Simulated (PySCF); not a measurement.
# C$_{3}$H$_{11}$NSi$_{2}$: what the fields show

Input

```
{"job": {"kind": "uv", "xc": "CAM-B3LYP", "basis": "def2-SVPD", "dynamic": true, "nstates": 6, "ntriplets": 0}, "charge": 0, "multiplicity": 1}
C      2.590984    -0.315951    -0.503481
N      1.448333     0.560704    -0.411514
Si     0.121920     0.320590     0.676605
C     -1.363383     1.392744     0.182117
Si    -2.307666    -0.229675    -0.154756
C     -0.806027    -1.299521     0.327333
H      3.030367    -0.299554    -1.515381
H      2.277584    -1.355589    -0.313515
H      3.401271    -0.085449     0.215694
H      1.642454     1.518284    -0.685160
H      0.464681     0.449606     2.136400
H     -1.784348     2.024920     0.977986
H     -1.201508     2.014013    -0.712336
H     -3.499003    -0.425148     0.729902
H     -2.741116    -0.394567    -1.577576
H     -0.956829    -1.970775     1.185730
H     -0.393254    -1.884718    -0.509111
```

Run with:

```sh
OMP_NUM_THREADS=1 python probes_run.py task.json out
```

Geometry: PBE0-D3(BJ)/def2-SVP.

All numbers below come from CAM-B3LYP/def2-SVPD, SCF density, gas phase (PySCF).

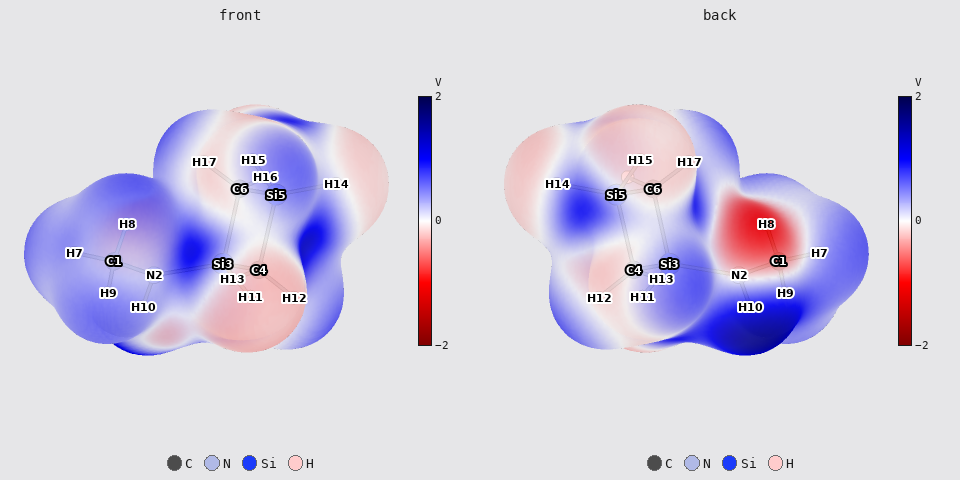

Figure 1. The electrostatic potential painted on the density surface at 0.002 e/bohr³, seen from the front and from behind; red is negative and blue positive.

Where is the surface potential most negative and most positive?

The most negative region (about −0.9 V, or −21 kcal/mol for a unit charge) lies over N2, the most positive (about +1.6 V, or +37 kcal/mol for a unit charge) over H10.

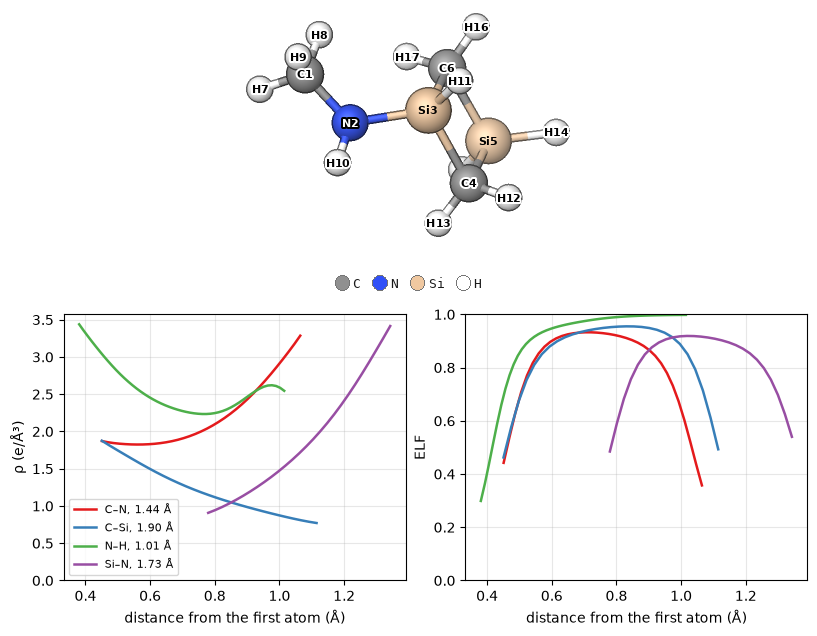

Figure 2. Total electron density and electron localisation function along straight lines between neighbouring atoms. The curves leave out the atomic cores. The structure is drawn too.

Compare the contacts.

C–N (1.44 Å): ρ is about 1.9 e/Å³ halfway; the ELF peaks at about 0.95 between the atoms, as expected for a covalent bond.
C–Si (1.90 Å): ρ is about 0.93 e/Å³ halfway; the ELF peaks at about 0.95 between the atoms, as expected for a covalent bond.
N–H (1.01 Å): ρ is about 2.8 e/Å³ halfway; the ELF climbs to about 1 towards the hydrogen, as it does in any bond to H: an ordinary covalent bond to hydrogen.
Si–N (1.73 Å): ρ is about 1.1 e/Å³ halfway; the ELF peaks at about 0.90 between the atoms, as expected for a polar covalent bond.

Time and hardware: the TDDFT CAM-B3LYP/def2-SVPD run behind this (17 atoms in its input) took 48 s on one thread of Arm Neoverse V1, with a peak memory of 1 GiB. The host was shared with other jobs, which can slow a run.
